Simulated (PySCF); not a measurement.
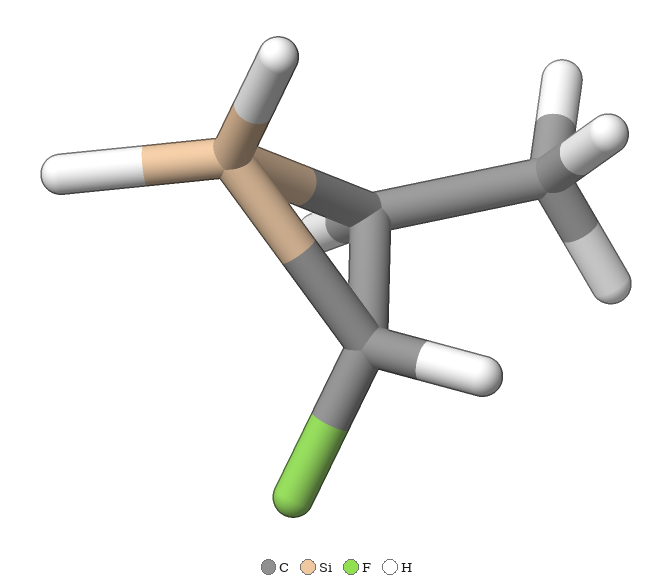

Geometry: a frame of a GFN2-xTB molecular-dynamics simulation, not a minimum. Properties computed with PBE0/def2-SVPD, gas phase (PySCF 2.14.0). Excitations: vertical, linear response.

Computed properties:

The species is C₃H₇FSi (`C[C@@H]1[SiH2][C@H]1F`).
- dipole moment: 2.20 D
- HOMO energy (Kohn–Sham orbital): −6.87 eV
- LUMO energy (Kohn–Sham orbital): −0.19 eV
- HOMO–LUMO gap: 6.68 eV
- mean static polarisability: 64.2 bohr³
- lowest vertical singlet excitation: 5.81 eV
- its oscillator strength: 0.104

The TDDFT PBE0/def2-SVPD run behind this (12 atoms in its input) took 8.8 s of wall time on one thread of AMD EPYC 9R14, with a peak memory of 0.71 GiB. The host was shared, so the time is rough.
